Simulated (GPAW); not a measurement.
# How the smearing moves the magnetism of 1 ML Cr on Cu(111), fcc site, 1 substrate layers

Two starts of 1 ML Cr on Cu(111), fcc site, 1 substrate layers are run at each rung of the smearing. Which rung is enough?

Program: GPAW 26.7.0. Level of theory: PBE; plane waves with GPAW's PAW setups, scalar-relativistic. Results are calculated unless marked as measured.

### Step 1. The structure

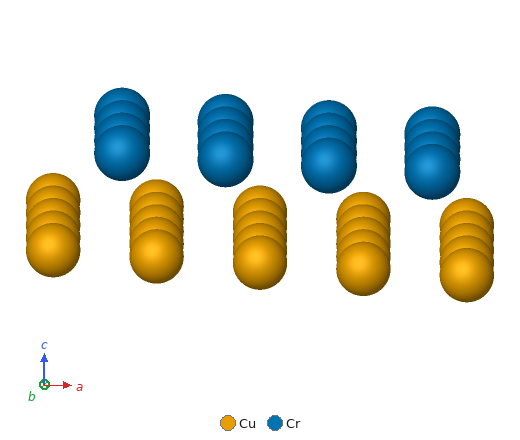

Start, viewed nearly edge on; copper orange, chromium blue. 4×4×1 cells are drawn. Some periodic images of atoms are drawn too.

The cell holds 2 atoms: 1 Cu and 1 Cr. Its edges and angles: a = 2.556 Å, b = 2.556 Å, c = 16.089 Å, α = 90.0°, β = 90.0°, γ = 120.0°. pseudomorphic film on the substrate's lattice, hard-sphere layer spacings, unrelaxed, 14 A of vacuum. Vacuum lies along c.

### Step 2. Rung 1 (width 0.4 eV), start ferro +

A wide smearing converges easily but acts like a high temperature on the moments; each rung narrows it.

File order1.py:

```python
import json
import numpy as np
from ase import Atoms
from ase.parallel import paropen, parprint
from gpaw import GPAW

atoms = Atoms(['Cu', 'Cr'],
    cell=[[2.556191, 0.0, 0.0],
         [-1.278096, 2.213726, 0.0],
         [0.0, 0.0, 16.089453]],
    scaled_positions=[[0.0, 0.0, 0.435068],
         [0.666667, 0.333333, 0.564932]],
    pbc=True,
    magmoms=[0.0, 2.5])
atoms.calc = GPAW(mode={'name': 'pw', 'ecut': 550},
    xc='PBE',
    kpts={'size': (12, 12, 1), 'gamma': True},
    occupations={'name': 'fermi-dirac', 'width': 0.4},
    convergence={'density': 1e-05, 'energy': 1e-05},
    maxiter=200,
    mixer={'name': 'pulay', 'beta': 0.1, 'nmaxold': 9, 'weight': 50},
    symmetry={'tolerance': 1e-4},
    txt='order1.txt')
e = atoms.get_potential_energy(force_consistent=True)
res = {'free_energy': e, 'energy_sigma0': atoms.get_potential_energy(), 'fermi_energy': atoms.calc.get_fermi_level()}
res['moments'] = atoms.get_magnetic_moments().tolist()
res['total'] = atoms.get_magnetic_moment()
parprint('site moments (muB):', np.round(res['moments'], 3))
parprint(f"total moment: {res['total']:.3f} muB")
parprint(f'free energy: {e:.6f} eV')
atoms.calc.write('order1.gpw')
with paropen('results.json', 'w') as f:
    json.dump(res, f)
```

Run with:

```bash
OMP_NUM_THREADS=1 python3 order1.py > order1.log
```

Numbers of over 12 decimals in the logs are rounded to 6 here.

Log:

```text
site moments (muB): [0.    0.001]
total moment: 0.001 muB
free energy: -11.708809 eV

--- order1.txt ---
Input parameters:
  mode=PW(ecut=550),
  convergence={'density': 1e-05, 'energy': 1e-05},
  kpts=MonkhorstPack(size=(12, 12, 1), gamma=True),
  maxiter=200,
  mixer=Pulay(name='pulay', nmaxold=9, beta=0.1, weight=50, sigma=0.015, g_ss=None),
  occupations=Occupations(name='fermi-dirac', width=0.4),
  symmetry=Symmetry(tolerance=0.0001),
  xc=XC(name='PBE')

Diagonalizing LCAO Hamiltonian
Converting LCAO to pw mode

           Cr

       Cu

Atoms  # Å, Bohr magnetons
|   | symbol |        x |        y |        z |    initial magnetic moments |
|---|--------|----------|----------|----------|-----------------------------|
| 0 |     Cu | 0.000000 | 0.000000 | 7.000006 | ( 0.0000,  0.0000,  0.0000) |
| 1 |     Cr | 1.278097 | 0.737908 | 9.089447 | ( 0.0000,  0.0000,  2.5000) |

Unit cell  # Å
| periodic |         x |        y |         z |   lengths |     angles |
|----------|-----------|----------|-----------|-----------|------------|
|      yes |  2.556191 | 0.000000 |  0.000000 |  2.556191 |  90.000000 |
|      yes | -1.278096 | 2.213726 |  0.000000 |  2.556191 |  90.000000 |
|      yes |  0.000000 | 0.000000 | 16.089453 | 16.089453 | 120.000014 |

Number of symmetries: 6

BZ-sampling:
  Number of BZ points: 144
  Number of IBZ points: 19

  Monkhorst-Pack size: [12, 12, 1]
  Monkhorst-Pack shift: [0.041667, 0.041667, 0.0]

Plane wave coefficients: 2715
Cutoff: 550.0 eV

Spin-components: 2 (collinear spins)
Bands:           16
Projectors:      12
Spin-degeneracy: 1
Datatype:        complex128

Parallelization:
  kpt:    1
  domain: 1
  band:   1

Density:
  Valence electrons: 17.0
  Components: 2
  Grid points: [14 14 90]
  Charge: 0.0  # |e|

Potential:
  Grid points: [14 14 90]

[... setups left out ...]
Reference energy: -73603.829291  # eV

eigensolver:
  PPCG
  Converge bands: occupied
  niter=2

density mixing:
  Pulay-Mixer
  Linear mixing parameters: 0.1
  Old densities: 9
  Fourier metric: weight=50, sigma=0.015

occupation numbers:
  Fermi-Dirac:
    width: 0.4000  # eV

poisson solver:
  ecut: 4400.0  # eV

xc functional:
  name: PBE with 2 nearest neighbor stencil

convergence criteria:
- Maximum integral of absolute [dens]ity change: 1e-05 electrons / valence electron
- Maximum [total energy] change in last 3 cyles: 1e-05 eV / valence electron
- Maximum integral of absolute [eigenst]ate change: 4e-08 eV^2 / valence electron
maximum number of iterations: 200

SCF iterations
|iter     |      energy | eigst |  dens |  magmom |
|---------|-------------|-------|-------|---------|
|iter:   1|       0s |  -25.959142 | +0.32 |       |  +2.4906|
|iter:   2|       2s |  -77.097472 | +1.13 | -0.14 |  +2.3080|
|iter:   3|       3s |  -19.711985 | +0.52 | -0.10 |  +2.1962|
|iter:   4|       5s |  -13.490276 | -0.59 | -0.52 |  +2.1397|
|iter:   5|       6s |  -11.165297 | -0.84 | -0.76 |  +2.0770|
|iter:   6|       8s |  -10.957452 | -1.50 | -1.05 |  +2.0163|
|iter:   7|       9s |  -10.992649 | -1.37 | -1.19 |  +1.8737|
|iter:   8|      10s |  -11.094880 | -1.26 | -1.11 |  +1.6739|
|iter:   9|      12s |  -11.126734 | -2.88 | -1.31 |  +1.6563|
|iter:  10|      13s |  -10.949257 | -1.92 | -1.30 |  +1.4969|
[... 26 iterations left out ...]
|iter:  37|      53s |  -10.947729c| -7.54c| -4.03 |  +0.0082|
|iter:  38|      54s |  -10.947730c| -7.63c| -4.04 |  +0.0077|
|iter:  39|      56s |  -10.947738c| -6.79 | -4.05 |  +0.0053|
|iter:  40|      57s |  -10.947730c| -7.50c| -4.11 |  +0.0047|
|iter:  41|      58s |  -10.947730c| -7.53c| -4.30 |  +0.0043|
|iter:  42|      60s |  -10.947731c| -7.63c| -4.36 |  +0.0026|
|iter:  43|      61s |  -10.947730c| -8.04c| -4.54 |  +0.0024|
|iter:  44|      61s |  -10.947730c| -7.65c| -4.68 |  +0.0016|
|iter:  45|      62s |  -10.947730c| -7.74c| -4.86 |  +0.0009|
|iter:  46|      63s |  -10.947729c| -8.14c| -5.07c|  +0.0008|

Converged in 46 steps
Energy contributions relative to reference atoms: (reference = -73603.829291)

Energy contributions:
  Kinetic:         -29.627242
  Coulomb:          21.304634
  Zero:              0.199930
  External:          0.000000
  Xc:               -2.063971
  Entropy:          -1.522159
  Spinorbit:         0.000000
  ----------------------------
  Free energy:     -11.708809
  Extrapolated:    -10.947729

dipole moment: (-0.409143, -6.214733, -0.020476)  # |e|*Ang

Total magnetic moment: (0.000000, 0.000000, 0.000822)

Local magnetic moments
|        x |        y |        z |
|----------|----------|----------|
| 0.000000 | 0.000000 | 0.000020 |  # Cu   0
| 0.000000 | 0.000000 | 0.000666 |  # Cr   1

Fermi level: -0.983
Eigenvalues  # (at kpt = [-0.000, -0.000, 0.000])
| band index |      eig [eV] | occ [0-1] |      eig [eV] | occ [0-1] |
|------------|---------------|-----------|---------------|-----------|
|          0 |        -8.440 |     1.000 |        -8.440 |     1.000 |
|        ... |               |           |               |           |
|          2 |        -3.981 |     0.999 |        -3.981 |     0.999 |
|          3 |        -3.981 |     0.999 |        -3.981 |     0.999 |
|          4 |        -3.672 |     0.999 |        -3.672 |     0.999 |
|          5 |        -3.282 |     0.997 |        -3.282 |     0.997 |
|          6 |        -3.282 |     0.997 |        -3.282 |     0.997 |
|          7 |        -1.888 |     0.906 |        -1.888 |     0.906 |
|          8 |        -1.075 |     0.557 |        -1.074 |     0.557 |
|          9 |        -1.075 |     0.557 |        -1.074 |     0.557 |
|         10 |        -0.804 |     0.390 |        -0.804 |     0.390 |
|         11 |         0.480 |     0.025 |         0.480 |     0.025 |
|         12 |         0.480 |     0.025 |         0.480 |     0.025 |
|         13 |         3.495 |     0.000 |         3.495 |     0.000 |
|         14 |         3.704 |     0.000 |         3.704 |     0.000 |
|         15 |         5.434 |     0.000 |         5.434 |     0.000 |

No gap
No difference between direct/indirect transitions
```

Elapsed: 67 s, on 1 MPI rank of Intel Xeon Platinum 8488C (Sapphire Rapids), shared host; peak memory 0.2 GiB.

Spin moment in the augmentation sphere by atom:

```
atom  spin moment in the augmentation sphere (μB)
 Cu1                                       0.0000
 Cr2                                       0.0007
```

Numbers from this step:

* final state: non-magnetic

After 46 cycles the seed has died away: no moment is left.

### Step 3. Rung 1 (width 0.4 eV), start antiferro q=(0,1/2,0) +-

The second start gives the energy difference between the two end states, the quantity that is followed up the ladder. Its q is in fractions of the reciprocal vectors of the first run's cell.

order2.py is the script of step 2 with these lines changed:

```diff
@@ -6,13 +6,15 @@
 
-atoms = Atoms(['Cu', 'Cr'],
+atoms = Atoms(['Cu', 'Cu', 'Cr', 'Cr'],
     cell=[[2.556191, 0.0, 0.0],
-         [-1.278096, 2.213726, 0.0],
+         [-2.556192, 4.427452, 0.0],
          [0.0, 0.0, 16.089453]],
     scaled_positions=[[0.0, 0.0, 0.435068],
-         [0.666667, 0.333333, 0.564932]],
+         [0.0, 0.5, 0.435068],
+         [0.666667, 0.1666665, 0.564932],
+         [0.666667, 0.6666665, 0.564932]],
     pbc=True,
-    magmoms=[0.0, 2.5])
+    magmoms=[0.0, 0.0, 2.5, -2.5])
 atoms.calc = GPAW(mode={'name': 'pw', 'ecut': 550},
     xc='PBE',
-    kpts={'size': (12, 12, 1), 'gamma': True},
+    kpts={'size': (12, 6, 1), 'gamma': True},
     occupations={'name': 'fermi-dirac', 'width': 0.4},
@@ -22,3 +24,3 @@
     symmetry={'tolerance': 1e-4},
-    txt='order1.txt')
+    txt='order2.txt')
 e = atoms.get_potential_energy(force_consistent=True)
@@ -30,3 +32,3 @@
 parprint(f'free energy: {e:.6f} eV')
-atoms.calc.write('order1.gpw')
+atoms.calc.write('order2.gpw')
 with paropen('results.json', 'w') as f:
```

Run with:

```bash
OMP_NUM_THREADS=1 python3 order2.py > order2.log
```

Log:

```text
site moments (muB): [ 0.006 -0.006  1.898 -1.898]
total moment: 0.000 muB
free energy: -23.538475 eV

--- order2.txt ---
Input parameters:
  mode=PW(ecut=550),
  convergence={'density': 1e-05, 'energy': 1e-05},
  kpts=MonkhorstPack(size=(12, 6, 1), gamma=True),
  maxiter=200,
  mixer=Pulay(name='pulay', nmaxold=9, beta=0.1, weight=50, sigma=0.015, g_ss=None),
  occupations=Occupations(name='fermi-dirac', width=0.4),
  symmetry=Symmetry(tolerance=0.0001),
  xc=XC(name='PBE')

Diagonalizing LCAO Hamiltonian
Converting LCAO to pw mode

            Cr

              Cr
        Cu

          Cu

Atoms  # Å, Bohr magnetons
|   | symbol |         x |        y |        z |    initial magnetic moments |
|---|--------|-----------|----------|----------|-----------------------------|
| 0 |     Cu |  0.000000 | 0.000000 | 7.000006 | ( 0.0000,  0.0000,  0.0000) |
| 1 |     Cu | -1.278096 | 2.213726 | 7.000006 | ( 0.0000,  0.0000,  0.0000) |
| 2 |     Cr |  1.278097 | 0.737908 | 9.089447 | ( 0.0000,  0.0000,  2.5000) |
| 3 |     Cr |  0.000001 | 2.951634 | 9.089447 | ( 0.0000,  0.0000, -2.5000) |

Number of symmetries: 1

BZ-sampling:
  Number of BZ points: 72
  Number of IBZ points: 38

  Monkhorst-Pack size: [12, 6, 1]
  Monkhorst-Pack shift: [0.041667, 0.083333, 0.0]

Plane wave coefficients: 5390
Cutoff: 550.0 eV

Spin-components: 2 (collinear spins)
Bands:           25
Projectors:      24
Spin-degeneracy: 1
Datatype:        complex128

Parallelization:
  kpt:    1
  domain: 1
  band:   1

Density:
  Valence electrons: 34.0
  Components: 2
  Grid points: [14 28 90]
  Charge: 0.0  # |e|

Potential:
[...]
|iter:  36|     344s |  -22.272944c| -8.18c| -4.90 |  +0.0000|
|iter:  37|     349s |  -22.272938c| -8.43c| -5.08c|  +0.0000|

Converged in 37 steps
Energy contributions relative to reference atoms: (reference = -147207.658582)

Energy contributions:
  Kinetic:         -45.676933
  Coulomb:          31.694402
  Zero:              0.368824
  External:          0.000000
  Xc:               -7.393694
  Entropy:          -2.531075
  Spinorbit:         0.000000
  ----------------------------
  Free energy:     -23.538475
  Extrapolated:    -22.272938

dipole moment: (-0.860416, -12.401094, -0.030302)  # |e|*Ang

Total magnetic moment: (0.000000, 0.000000, 0.000001)

Local magnetic moments
|        x |        y |         z |
|----------|----------|-----------|
| 0.000000 | 0.000000 |  0.006079 |  # Cu   0
| 0.000000 | 0.000000 | -0.006079 |  # Cu   1
| 0.000000 | 0.000000 |  1.898295 |  # Cr   2
| 0.000000 | 0.000000 | -1.898294 |  # Cr   3

Fermi level: -0.900
Eigenvalues  # (at kpt = [-0.000, 0.000, 0.000])
| band index |      eig [eV] | occ [0-1] |      eig [eV] | occ [0-1] |
|------------|---------------|-----------|---------------|-----------|
|          0 |        -8.420 |     1.000 |        -8.420 |     1.000 |
|        ... |               |           |               |           |
|          8 |        -3.460 |     0.998 |        -3.460 |     0.998 |
|          9 |        -3.380 |     0.998 |        -3.380 |     0.998 |
|         10 |        -3.202 |     0.997 |        -3.202 |     0.997 |
|         11 |        -3.193 |     0.997 |        -3.193 |     0.997 |
[...]
|         21 |         1.075 |     0.007 |         1.075 |     0.007 |
|         22 |         1.428 |     0.003 |         1.428 |     0.003 |
|         23 |         2.049 |     0.001 |         2.049 |     0.001 |
|         24 |         2.068 |     0.001 |         2.068 |     0.001 |

No gap
No difference between direct/indirect transitions
```

Run time: 6.1 min. Hardware: 1 MPI rank; peak memory 0.43 GiB.

Spin moment in the augmentation sphere by atom:

```
atom  spin moment in the augmentation sphere (μB)
 Cu1                                         0.01
 Cu2                                        -0.01
 Cr3                                         1.90
 Cr4                                        -1.90
```

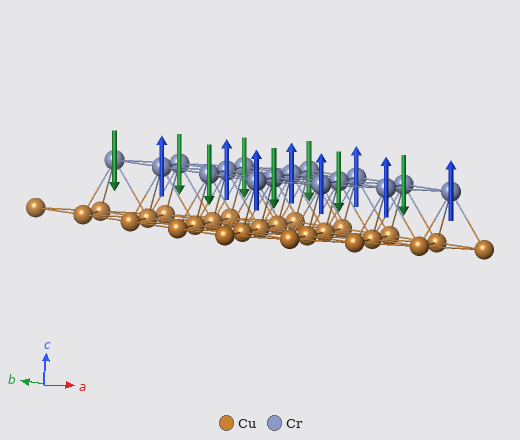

Spin moment in the augmentation sphere as arrows, the longest 1.90 μB. Up and down stand for the sign. Arrows give size and sign along the axis of quantisation, drawn up and down the page. The two directions have two colours. 4×2×1 cells are drawn. Some periodic images of atoms are drawn too.

Read from the output:

| Property | Result |
| --- | --- |
| magnetization | 0 μB |
| final state | antiferromagnetic |

This start lies -60.4 meV a seeded atom from the first; its largest moment is 1.90 μB.

### Step 4. Rung 2 (width 0.2 eV), start ferro +

order1.py is the script of step 2 with these lines changed:

```diff
@@ -17,3 +17,3 @@
     kpts={'size': (12, 12, 1), 'gamma': True},
-    occupations={'name': 'fermi-dirac', 'width': 0.4},
+    occupations={'name': 'fermi-dirac', 'width': 0.2},
     convergence={'density': 1e-05, 'energy': 1e-05},
```

Run with:

```bash
OMP_NUM_THREADS=1 python3 order1.py > order1.log
```

Log:

```text
site moments (muB): [-0.  0.]
total moment: 0.000 muB
free energy: -11.124982 eV

--- order1.txt ---
Input parameters:
  mode=PW(ecut=550),
  convergence={'density': 1e-05, 'energy': 1e-05},
  kpts=MonkhorstPack(size=(12, 12, 1), gamma=True),
  maxiter=200,
  mixer=Pulay(name='pulay', nmaxold=9, beta=0.1, weight=50, sigma=0.015, g_ss=None),
  occupations=Occupations(name='fermi-dirac', width=0.2),
[...]
|          4 |        -3.642 |     1.000 |        -3.642 |     1.000 |
|          5 |        -3.225 |     1.000 |        -3.225 |     1.000 |
[...]
|         12 |         0.411 |     0.001 |         0.411 |     0.001 |
|         13 |         3.448 |     0.000 |         3.448 |     0.000 |
|         14 |         3.747 |     0.000 |         3.748 |     0.000 |
|         15 |         5.433 |     0.000 |         5.433 |     0.000 |

No gap
No difference between direct/indirect transitions


[key lines of the parts left out:]
Free energy:     -11.124982
Converged in 49 steps
dipole moment: (-0.396157, -6.216328, -0.032765)  # |e|*Ang
Fermi level: -1.018
```

Wall time 81 s (1 MPI rank); peak memory 0.21 GiB.

Read from the output:

```
final state : non-magnetic
```

After 49 cycles the seed has died away: no moment is left.

### Step 5. Rung 2 (width 0.2 eV), start antiferro q=(0,1/2,0) +-

order2.py is the script of step 3 with these lines changed:

```diff
@@ -19,3 +19,3 @@
     kpts={'size': (12, 6, 1), 'gamma': True},
-    occupations={'name': 'fermi-dirac', 'width': 0.4},
+    occupations={'name': 'fermi-dirac', 'width': 0.2},
     convergence={'density': 1e-05, 'energy': 1e-05},
```

Run with:

```bash
OMP_NUM_THREADS=1 python3 order2.py > order2.log
```

Log:

```text
site moments (muB): [ 0.011 -0.011  2.468 -2.468]
total moment: 0.000 muB
free energy: -22.650750 eV

--- order2.txt ---
Input parameters:
  mode=PW(ecut=550),
  convergence={'density': 1e-05, 'energy': 1e-05},
  kpts=MonkhorstPack(size=(12, 6, 1), gamma=True),
  maxiter=200,
  mixer=Pulay(name='pulay', nmaxold=9, beta=0.1, weight=50, sigma=0.015, g_ss=None),
  occupations=Occupations(name='fermi-dirac', width=0.2),
[...]
|         10 |        -3.050 |     1.000 |        -3.050 |     1.000 |
|         11 |        -3.042 |     1.000 |        -3.042 |     1.000 |
[...]
|         21 |         1.349 |     0.000 |         1.349 |     0.000 |
|         22 |         1.850 |     0.000 |         1.850 |     0.000 |
|         23 |         2.200 |     0.000 |         2.200 |     0.000 |
|         24 |         2.390 |     0.000 |         2.390 |     0.000 |

No gap
No difference between direct/indirect transitions


[key lines of the parts left out:]
Free energy:     -22.650750
Converged in 35 steps
dipole moment: (-0.882078, -12.372956, -0.036677)  # |e|*Ang
Fermi level: -0.844
```

It took 6.2 min on 1 MPI rank; peak memory 0.43 GiB.

Numbers from this step:

```yaml
magnetization: 0 μB
final_state: antiferromagnetic
largest_moment: 2.468 μB
```

This start lies -200.4 meV a seeded atom from the first, a change of -140.0 meV since rung 1; its largest moment is 2.47 μB.

### Step 6. Rung 3 (width 0.1 eV), start ferro +

order1.py is the script of step 4 with these lines changed:

```diff
@@ -17,3 +17,3 @@
     kpts={'size': (12, 12, 1), 'gamma': True},
-    occupations={'name': 'fermi-dirac', 'width': 0.2},
+    occupations={'name': 'fermi-dirac', 'width': 0.1},
     convergence={'density': 1e-05, 'energy': 1e-05},
```

Run with:

```bash
OMP_NUM_THREADS=1 python3 order1.py > order1.log
```

Log:

```text
site moments (muB): [0. 0.]
total moment: 0.000 muB
free energy: -10.979004 eV

--- order1.txt ---
Input parameters:
  mode=PW(ecut=550),
  convergence={'density': 1e-05, 'energy': 1e-05},
  kpts=MonkhorstPack(size=(12, 12, 1), gamma=True),
  maxiter=200,
  mixer=Pulay(name='pulay', nmaxold=9, beta=0.1, weight=50, sigma=0.015, g_ss=None),
  occupations=Occupations(name='fermi-dirac', width=0.1),
[...]
|          4 |        -3.619 |     1.000 |        -3.619 |     1.000 |
|          5 |        -3.194 |     1.000 |        -3.194 |     1.000 |
[...]
|         12 |         0.419 |     0.000 |         0.419 |     0.000 |
|         13 |         3.423 |     0.000 |         3.423 |     0.000 |
|         14 |         3.768 |     0.000 |         3.768 |     0.000 |
|         15 |         5.430 |     0.000 |         5.430 |     0.000 |

No gap
No difference between direct/indirect transitions


[key lines of the parts left out:]
Free energy:     -10.979004
Converged in 53 steps
dipole moment: (-0.393561, -6.217427, -0.039890)  # |e|*Ang
Fermi level: -1.006
```

Wall time 80 s (1 MPI rank); peak memory 0.2 GiB.

Numbers from this step:

```
final state : non-magnetic
```

After 53 cycles the seed has died away: no moment is left.

### Step 7. Rung 3 (width 0.1 eV), start antiferro q=(0,1/2,0) +-

order2.py is the script of step 5 with these lines changed:

```diff
@@ -19,3 +19,3 @@
     kpts={'size': (12, 6, 1), 'gamma': True},
-    occupations={'name': 'fermi-dirac', 'width': 0.2},
+    occupations={'name': 'fermi-dirac', 'width': 0.1},
     convergence={'density': 1e-05, 'energy': 1e-05},
```

Run with:

```bash
OMP_NUM_THREADS=1 python3 order2.py > order2.log
```

Log:

```text
site moments (muB): [ 0.014 -0.014  2.585 -2.585]
total moment: 0.000 muB
free energy: -22.446866 eV

--- order2.txt ---
Input parameters:
  mode=PW(ecut=550),
  convergence={'density': 1e-05, 'energy': 1e-05},
  kpts=MonkhorstPack(size=(12, 6, 1), gamma=True),
  maxiter=200,
  mixer=Pulay(name='pulay', nmaxold=9, beta=0.1, weight=50, sigma=0.015, g_ss=None),
  occupations=Occupations(name='fermi-dirac', width=0.1),
[...]
|         10 |        -3.014 |     1.000 |        -3.014 |     1.000 |
|         11 |        -3.009 |     1.000 |        -3.009 |     1.000 |
[...]
|         21 |         1.409 |     0.000 |         1.409 |     0.000 |
|         22 |         1.926 |     0.000 |         1.926 |     0.000 |
|         23 |         2.235 |     0.000 |         2.235 |     0.000 |
|         24 |         2.477 |     0.000 |         2.477 |     0.000 |

No gap
No difference between direct/indirect transitions


[key lines of the parts left out:]
Free energy:     -22.446866
Converged in 36 steps
dipole moment: (-0.889298, -12.364413, -0.036389)  # |e|*Ang
Fermi level: -0.823
```

Wall time 6.3 min (1 MPI rank); peak memory 0.43 GiB.

Read from the output:

```
magnetization  : 0 μB
final state    : antiferromagnetic
largest moment : 2.585 μB
```

This start lies -244.4 meV a seeded atom from the first, a change of -44.0 meV since rung 2; its largest moment is 2.59 μB.

(Part 1 of 2 ends here.)

[Logs and program files are shortened in this print: banners, set-up blocks, solver, clock and traceback lines can be left out without a mark of their own.]

[Logs are printed without paths, hosts, clocks, repeated set-up lines and the standing remarks that a program may print on its own settings, such as how far it seeks lower states.]

[Hosts, paths, dates, database ids (printed as entryN), source tags and the programs' standing remarks are cut or masked in the printed files.]

[Where a cell is said to come from a database of computed structures, the database is the Materials Project.]
